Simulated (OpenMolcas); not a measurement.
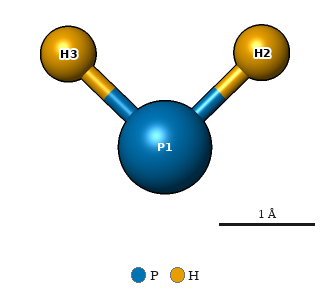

Fig. 1: The structure as given in the input (ball-and-stick view, seen on its broad side; atoms are numbered from 1 in the order of the input). Bond lengths as drawn: H–P 1.42 Å.

Single-point calculation of PH₂ (part 1 of 2)

System: PH₂, multiplicity 2, SMILES [PH2].
Method: CASSCF/ANO-R1, sfX2C (OpenMolcas 26.06).

The geometry comes from this level: PBE0-D4/def2-TZVP.

Input file
```
&gateway
  coord=coord.xyz
  basis=ANO-R0
  group=NoSym

&seward

&rasscf
  fileorb=$CurrDir/step1.RasOrb
  alter=1
  1 7 8
  spin=2
  nactel=3 0 0
  inactive=7
  ras2=3
  orblisting=Nothing
>>> COPY $Project.RunFile RUNFIL1
>>> COPY $Project.RasOrb INPORB

&gateway
  coord=coord.xyz
  basis=ANO-R1
  group=NoSym

&seward
>>> COPY $Project.RunFile RUNFIL2

&expbas

&rasscf
  fileorb=$Project.ExpOrb
  spin=2
  nactel=3 0 0
  inactive=7
  ras2=3
  orblisting=Nothing
  orbappear=Compact
```

File coord.xyz
```
3

P      0.525730    -0.309370     0.258210
H      0.114640     1.051490     0.176750
H     -0.640370    -0.742120    -0.434970
```

Hardware: 1 thread of Arm Neoverse V2, 24 GiB of memory available, shared host.

Launched with:
```bash
export MOLCAS_MEM=1860
pymolcas step2.inp > step2.log
```

What the program printed
```
--- Start Module: gateway ---

                                              &GATEWAY

                       available to each process: 1.9 GB of memory, 1 thread

++    Symmetry information:
      ---------------------

                    Character Table for C1

                             E
                    a        1  x, y, xy, Rz, z, xz, Ry, yz, Rx, I
--

++    Basis set information:
      ----------------------

      Basis set label: P.ANO-R...3S2P.

      Electronic valence basis set:
      ------------------
      Associated Effective Charge  15.000000 au
      Associated Actual Charge     15.000000 au
      Nuclear Model: Finite nucleus - Gaussian distribution
        Gaussian exponent, Xi/bohr**(-2):  4.11175E+08

      Shell  nPrim  nBasis  Cartesian Spherical Contaminant
         s      16       3        X
         p      11       2        X

      Basis set label: H.ANO-R...1S.

      Electronic valence basis set:
      ------------------
      Associated Effective Charge   1.000000 au
      Associated Actual Charge      1.000000 au
      Nuclear Model: Finite nucleus - Gaussian distribution
        Gaussian exponent, Xi/bohr**(-2):  2.12482E+09

      Shell  nPrim  nBasis  Cartesian Spherical Contaminant
         s       7       1        X
--

++    Molecular structure info:
      -------------------------

                    ************************************************
                    **** Cartesian Coordinates / bohr, angstrom ****
                    ************************************************

     Center  Label                x              y              z                     x              y              z
        1      P1               0.993486      -0.584625       0.487946              0.525730      -0.309370       0.258210
        2      H2               0.216638       1.987028       0.334009              0.114640       1.051490       0.176750
        3      H3              -1.210124      -1.402404      -0.821974             -0.640370      -0.742120      -0.434970

                    ***************************************
                    *    InterNuclear Distances / bohr    *
                    ***************************************

               1 P1            2 H2            3 H3
    1 P1       0.000000
    2 H2       2.690834        0.000000
    3 H3       2.690827        3.854892        0.000000

                    *******************************************
                    *    InterNuclear Distances / angstrom    *
                    *******************************************

               1 P1            2 H2            3 H3
    1 P1       0.000000
    2 H2       1.423928        0.000000
    3 H3       1.423924        2.039921        0.000000

                    **************************************
                    *    Valence Bond Angles / degree    *
                    **************************************
                          Atom centers                 Phi
                      2 H2       1 P1       3 H3        91.50
--

            Nuclear Potential Energy             11.40838568 au

--- Stop Module: gateway /rc=_RC_ALL_IS_WELL_ ---

--- Start Module: seward ---

                                              &SEWARD

                       available to each process: 1.9 GB of memory, 1 thread

               SEWARD will generate:
                  Multipole Moment integrals up to order  2
                  Kinetic Energy integrals
                  Nuclear Attraction integrals (finite nuclei - Gaussian type)
                  One-Electron Hamiltonian integrals
                  Velocity integrals
                  Relativistic X2C integrals
                  Orbital angular momentum around (  0.9024  -0.5310   0.4432 )
                  Velocity quadrupole around (  0.9024  -0.5310   0.4432 )
                  Atomic mean-field integrals
                  Two-Electron Repulsion integrals

                   Integrals are discarded if absolute value <: 1.00E-14
                   Integral cutoff threshold is set to       <: 1.00E-16

            Nuclear Potential Energy             11.40838568 au

      Basis set specifications :
      Symmetry species         a
      Basis functions           11

--- Stop Module: seward /rc=_RC_ALL_IS_WELL_ ---

--- Start Module: rasscf ---

                                              &RASSCF

                       available to each process: 1.9 GB of memory, 1 thread

      Header of the ONEINT file:
      --------------------------

      OrdInt status: non-squared

      Cartesian coordinates in angstrom:
      -----------------------------------------------------
      No.  Label        X            Y            Z
      -----------------------------------------------------
       1   P1         0.52573000  -0.30937000   0.25821000
       2   H2         0.11464000   1.05149000   0.17675000
       3   H3        -0.64037000  -0.74212000  -0.43497000
      -----------------------------------------------------
      Nuclear repulsion energy =   11.40838568

++    Wave function specifications:
      -----------------------------

      Number of closed shell electrons          14
      Number of electrons in active shells       3
      Max number of holes in RAS1 space          0
      Max nr of electrons in RAS3 space          0
      Number of inactive orbitals                7
      Number of active orbitals                  3
      Number of secondary orbitals               1
      Spin quantum number                      0.5
      State symmetry                             1
--

++    Orbital specifications:
      -----------------------

      Symmetry species                           1
                                                 a
      Frozen orbitals                            0
      Inactive orbitals                          7
      Active orbitals                            3
      RAS1 orbitals                              0
      RAS2 orbitals                              3
      RAS3 orbitals                              0
      Secondary orbitals                         1
      Deleted orbitals                           0
      Number of basis functions                 11
--

++    CI expansion specifications:
      ----------------------------

      Number of CSFs                             8
      Number of determinants                     9
      Number of root(s) required                 1
      Root chosen for geometry opt.              1
      CI root used                               1

      highest root included in the CI            1
      max. size of the explicit Hamiltonian      8
--

++    Optimization specifications:
      ----------------------------

      RASSCF algorithm: Conventional
      Maximum number of macro iterations       200
      Maximum number of SX iterations          100
      Threshold for RASSCF energy            1.000E-08
      Threshold for max MO rotation          1.000E-01
      Threshold for max BLB element          1.000E-04
      Level shift parameter                  5.000E-01
      Make Quasi-Newton update
--

      The MO-coefficients are taken from the file:
      step1.RasOrb
      Title: RASSCF canonical orbitals for CASPT2

      Total molecular charge    0.00

      Molecular orbitals exchanged:
        In symmetry  1 :   7   8

      ************************************************************************************************************************
      *                                            Wave function control section                                             *
      ************************************************************************************************************************

                                         RASSCF iterations: Energy and convergence statistics
                                         ----------------------------------------------------

          iter iter root      energy       change     param      element    value   shift minimum  type update hh:mm:ss
 Nr of preliminary CI iterations:   1
        1   1    3    1  -342.47032772    0.00E+00  -1.14E-03    6  10 1 -2.51E-03*  0.27   0.00    SX    NO    0:00:00
        2   1    3    1  -342.47033786   -1.01E-05*  6.55E-04    8  11 1  1.23E-03*  0.27   0.00    SX    NO    0:00:00
        3   1    3    1  -342.47034077   -2.91E-06*  4.27E-04    7  10 1 -7.10E-04*  0.27   0.00    SX    NO    0:00:00
        4   1    3    1  -342.47034171   -9.46E-07*  2.75E-04    7  10 1 -4.57E-04*  0.27   0.00    SX    NO    0:00:00
        5   1    3    1  -342.47034205   -3.34E-07*  4.12E-04    7  10 1 -2.91E-04*  0.27   2.50    LS   YES    0:00:00
        6   1    3    1  -342.47034224   -1.93E-07*  8.28E-04    6  10 1  7.66E-05   0.27   1.02    QN   YES    0:00:00
        7   1    3    1  -342.47034228   -3.69E-08*  1.24E-03    6  10 1  3.84E-05   0.27   2.50    LS   YES    0:00:00
        8   1    3    1  -342.47034237   -9.73E-08*  1.85E-03    7  10 1  3.95E-05   0.27   2.50    LS   YES    0:00:00
        9   1    3    1  -342.47034261   -2.39E-07*  4.37E-03    7  10 1  1.13E-04*  0.27   2.50    QN   YES    0:00:00
       10   1    3    1  -342.47034224    3.72E-07*  4.53E-03    8  11 1 -1.12E-05   0.27  -0.50    LS   YES    0:00:00
       11   1    3    1  -342.47034264   -4.00E-07*  6.68E-03    7  10 1  1.17E-04*  0.27   2.50    LS   YES    0:00:00
       12   1    4    1  -342.47034465   -2.01E-06*  1.09E-02    7  10 1  2.83E-04*  0.27   2.50    QN   YES    0:00:00
       13   1    3    1  -342.47034224    2.41E-06*  1.11E-02    6  10 1 -7.71E-06   0.27  -0.50    LS   YES    0:00:00
       14   1    4    1  -342.47034474   -2.49E-06*  1.59E-02    7  10 1  2.88E-04*  0.27   2.50    LS   YES    0:00:00
       15   1    4    1  -342.47035649   -1.18E-05*  2.53E-02    7  10 1  6.88E-04*  0.27   2.50    QN   YES    0:00:00
       16   1    3    1  -342.47034233    1.42E-05*  2.47E-02    7  10 1  4.72E-05   0.27  -0.50    LS   YES    0:00:00
       17   1    4    1  -342.47035594   -1.36E-05*  3.37E-02    7  10 1  6.74E-04*  0.27   2.50    LS   YES    0:00:00
       18   1    4    1  -342.47041192   -5.60E-05* -5.00E-02    7  10 1  1.52E-03*  0.27   2.50    QN   YES    0:00:00
       19   1    4    1  -342.47034443    6.75E-05* -4.59E-02    7  10 1  2.07E-04*  0.27  -0.50    LS   YES    0:00:00
       20   1    4    1  -342.47040280   -5.84E-05* -5.79E-02    7  10 1  1.41E-03*  0.27   2.50    LS   YES    0:00:00
       21   1    4    1  -342.47059163   -1.89E-04* -7.65E-02    7  10 1  2.91E-03*  0.27   2.50    QN   YES    0:00:00
       22   1    4    1  -342.47037083    2.21E-04* -6.58E-02    7  10 1  6.10E-04*  0.27  -0.50    LS   YES    0:00:00
       23   1    4    1  -342.47054763   -1.77E-04* -7.77E-02    7  10 1  2.59E-03*  0.27   2.50    LS   YES    0:00:00
       24   1    5    1  -342.47096977   -4.22E-04* -8.85E-02    7  10 1  4.91E-03*  0.27   2.50    QN   YES    0:00:00
       25   1    4    1  -342.47051893    4.51E-04* -7.42E-02    7  10 1  1.17E-03*  0.27  -0.50    LS   YES    0:00:00
       26   1    5    1  -342.47087849   -3.60E-04* -8.54E-02    7  10 1  4.31E-03*  0.27   2.50    LS   YES    0:00:00
       27   1    6    1  -342.47152714   -6.49E-04* -8.65E-02    7  10 1  7.95E-03*  0.27   2.50    QN   YES    0:00:00
       28   1    5    1  -342.47092577    6.01E-04* -7.31E-02   10  11 1 -1.86E-03*  0.27  -0.50    LS   YES    0:00:00
       29   1    5    1  -342.47142665   -5.01E-04* -8.48E-02    7  10 1  6.95E-03*  0.27   2.50    LS   YES    0:00:00
       30   1    6    1  -342.47210015   -6.73E-04* -2.01E-01*   7  10 1  1.33E-02*  0.27   2.50    QN   YES    0:00:00
       31   1    5    1  -342.47060218    1.50E-03* -1.37E-01*   6  10 1  9.27E-03*  0.27  -0.50    LS   YES    0:00:00
       32   1    6    1  -342.47168219   -1.08E-03* -2.60E-01*   7  10 1  6.60E-03*  0.27   2.50    QN   YES    0:00:00
       33   1    6    1  -342.47339103   -1.71E-03*  1.18E-01*   6  10 1 -3.01E-02*  0.26   1.26    QN   YES    0:00:00
       34   1    6    1  -342.47273477    6.56E-04* -1.07E-01*   6  10 1 -1.81E-02*  0.26  -0.29    SX   YES    0:00:00
       35   1    5    1  -342.47468052   -1.95E-03* -3.57E-01*   7  10 1  1.34E-02*  0.26   2.50    QN   YES    0:00:00
       36   1    6    1  -342.47714252   -2.46E-03*  7.99E-02    6  10 1  6.80E-03*  0.23   0.77    QN   YES    0:00:00
       37   1    6    1  -342.47770315   -5.61E-04*  3.53E-02    7  11 1 -3.93E-03*  0.24   1.26    QN   YES    0:00:00
       38   1    5    1  -342.47782284   -1.20E-04*  5.94E-02    6  10 1  3.34E-03*  0.24   2.29    QN   YES    0:00:00
       39   1    5    1  -342.47798059   -1.58E-04* -4.55E-02    7  10 1 -2.87E-03*  0.23   1.65    QN   YES    0:00:00
       40   1    5    1  -342.47807152   -9.09E-05*  2.59E-02    7  10 1 -2.26E-03*  0.23   1.51    QN   YES    0:00:00
       41   1    5    1  -342.47810775   -3.62E-05*  1.09E-02    7  11 1  9.06E-04*  0.22   1.43    LS   YES    0:00:00
       42   1    5    1  -342.47811139   -3.64E-06* -5.96E-03    7  11 1  8.90E-04*  0.22   1.04    QN   YES    0:00:00
       43   1    5    1  -342.47811519   -3.80E-06* -3.17E-03    7  11 1  3.71E-04*  0.22   1.54    LS   YES    0:00:00
       44   1    4    1  -342.47811570   -5.09E-07*  2.71E-03    6  10 1 -2.14E-04*  0.22   0.99    QN   YES    0:00:00
       45   1    4    1  -342.47811639   -6.86E-07*  4.02E-03    6  10 1 -9.38E-05   0.22   2.50    LS   YES    0:00:00
       46   1    4    1  -342.47811677   -3.81E-07*  4.81E-04    7  11 1 -1.03E-04*  0.22   1.00    QN   YES    0:00:00
       47   1    4    1  -342.47811679   -2.26E-08*  1.90E-04    7  11 1 -4.47E-05   0.22   1.58    QN   YES    0:00:00
       48   1    3    1  -342.47811679   -3.96E-09   2.33E-05    7  11 1 -7.38E-06   0.22   1.10    QN   YES    0:00:00
      Convergence after 48 iterations
       49   1    3    1  -342.47811679   -8.12E-11   2.33E-05    6  11 1  1.92E-06   0.22   1.10    QN   YES    0:00:00

      ************************************************************************************************************************
                                                      Wave function printout:
                       occupation of active orbitals, and spin coupling of open shells (u,d: Spin up or down)
      ************************************************************************************************************************

      Note: transformation to natural orbitals
      has been made, which may change the order of the CSFs.

      printout of CI-coefficients larger than  0.05 for root  1
      energy=    -342.478117
      conf/sym  111     Coeff  Weight
             1  2u0   0.99363 0.98730
             8  0u2   0.10520 0.01107

      Natural orbitals and occupation numbers for root  1
      sym 1:   1.976229   1.000000   0.023771

      ************************************************************************************************************************
      *                                                    Final results                                                     *
      ************************************************************************************************************************

++    Final optimization conditions:
      ------------------------------

      Average CI energy                            -342.47811679
      RASSCF energy for state  1                   -342.47811679
      Super-CI energy                                -0.00000000
      RASSCF energy change                           -0.00000000
      Max change in MO coefficients               1.982E-05
      Max non-diagonal density matrix element     2.330E-05
      Maximum BLB matrix element                  1.916E-06
      (orbital pair   6,  11 in symmetry   1)
      Norm of electronic gradient            2.682E-06
--

      Final state energy(ies):
      ------------------------

::    RASSCF root number  1 Total energy:   -342.47811679
      Von Neumann Entropy (Root   1) =  0.59305

      Mulliken population analysis for root number:  1
      -----------------------------------------------

++    Molecular charges:
      ------------------

      Mulliken charges per centre
      ---------------------------

                P1      H2      H3
      Total   15.0586  0.9657  0.9757

      N-E     -0.0586  0.0343  0.0243

      Total electronic charge=   17.000000

      Total            charge=   -0.000000
--

      Expectation values of various properties for root number:  1
      -----------------------------------------------------------

++    Molecular properties:
      ---------------------
```

The OpenMolcas run behind this (3 atoms in its input) needed 5.1 s (wall time) on one thread of Arm Neoverse V2. The machine was shared with other jobs, which can slow a run.
